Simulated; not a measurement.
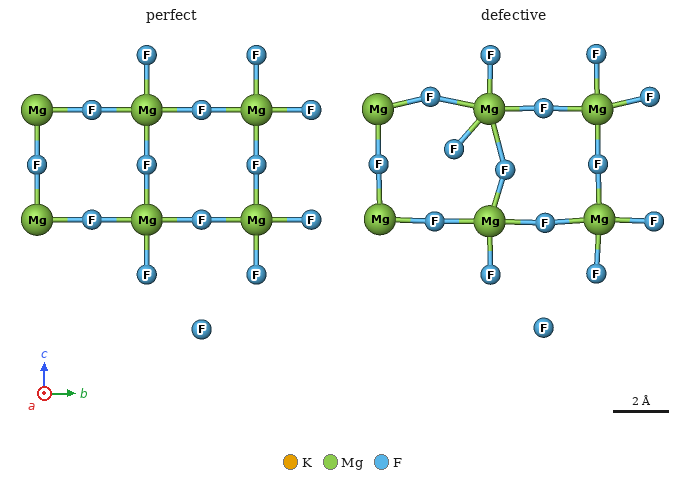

Left: perfect KMgF₃. Right: the same region with one point defect, after relaxing the atoms in a supercell of 40 sites. The picture is a ball-and-stick view of the atoms within 6.0 Å of one point, in a slice 3.4 Å thick across the line of sight, seen along the a axis.

Method: DFT, PBEsol, PAW, plane waves. Set-up: plane-wave cutoff 420 eV; k-point mesh 1 × 1 × 1; mesh shifted by (0.25, 0.25, 0.25); collinear spin. Fermi-Dirac smearing of 0.01 eV. The axes drawn are those of the host's conventional cell.

Which defect is it?

An extra fluorine atom is put between the host's atoms (an interstitial).

The charge state of the cell is 0.

How does the lattice respond?

The F atom starts at a place that has, in the undisturbed host, about 4 F at 1.99 to 2.00 Å, 2 K at 1.99 to 2.00 Å around it and ends with 2 Mg at 1.96 to 2.29 Å, 1 F at 2.01 Å. Of the host's atoms, a fluorine atom moves furthest from its site, by 1.38 Å. The F atom itself moves about 1.39 Å from where it was put, the exact value depending on how a shift of the host is counted. The cell's net moment is 1.00 μB.

Limits of the set-up: the periodic images lie only 8.0 Å apart, so the values are limited by the cell's size.

Run time: the PBEsol relaxation behind this (41 atoms in its input) needed 3.4 min of wall time on 8 threads of Intel Xeon Platinum 8259CL. Launch command: `dft run in.yaml --threads 8 --pin off --max-ram 13300MiB --runs-dir r --events-out ev --progress --plain`. The machine was shared with other jobs. The program was a development build.
